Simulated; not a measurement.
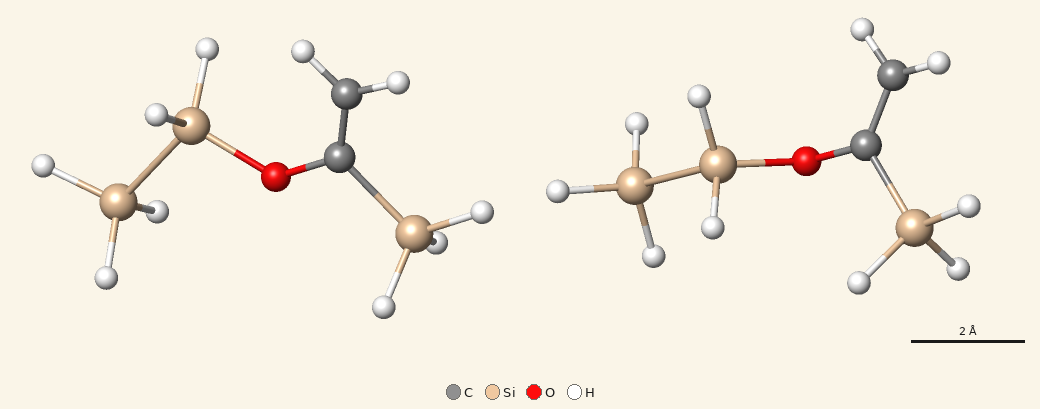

Two geometries of C2H10OSi3, drawn at one scale. One is the start of a relaxation, the other its converged end. A ball-and-stick model, seen at a tilt.

Level of theory: RKS B3LYP-D4/6-31G. (no spin polarisation; force threshold 0.015 eV/Å; at most 40 steps)

Question: Which one is relaxed?

Answer: The left one is the relaxed one. The run was meant to prepare an end point of a later path (torsion) calculation, from a guessed geometry; whether the relaxed structure still is that end point isn't judged here. The largest move after the best rigid fit is that of an H atom, 2.11 Å. Largest moves by element: H 2.11 Å, C 1.02 Å, Si 0.74 Å, O 0.56 Å. Near-neighbour distances that change, for instance: O–Si 1.663 → 1.763 Å, C–Si 1.847 → 1.908 Å, H–Si 1.450 → 1.507 Å, C–H 1.034 → 1.083 Å. Bond angles that change, for instance: C–C–H 114.7° → 123.3°, O–Si–Si 111.0° → 103.2°, C–C–Si 119.5° → 125.3°. Among other motions, groups turn about C–O by about 85°. After 26 accepted moves (27 points after the start) the energy has fallen by 0.584 eV. Largest force component: 3.4 eV/Å at the start, 0.0086 eV/Å at the end. The line search rejected the trial step at point 18 of the run, counted from 0. The forces were under the threshold at step 20 (counted from 0), but the run went on from there.

The B3LYP-D4/6-31G relaxation behind this (16 atoms in its input) needed 3.6 min of wall time on one thread of Arm Neoverse V1, with a peak memory of 0.23 GiB. Launch command: `dft run input.yaml --threads 1 --pin off --max-ram 2048MiB --backend cpu --events-out ev --progress --plain --runs-dir out`. The host was shared with other jobs. The program was a development build.
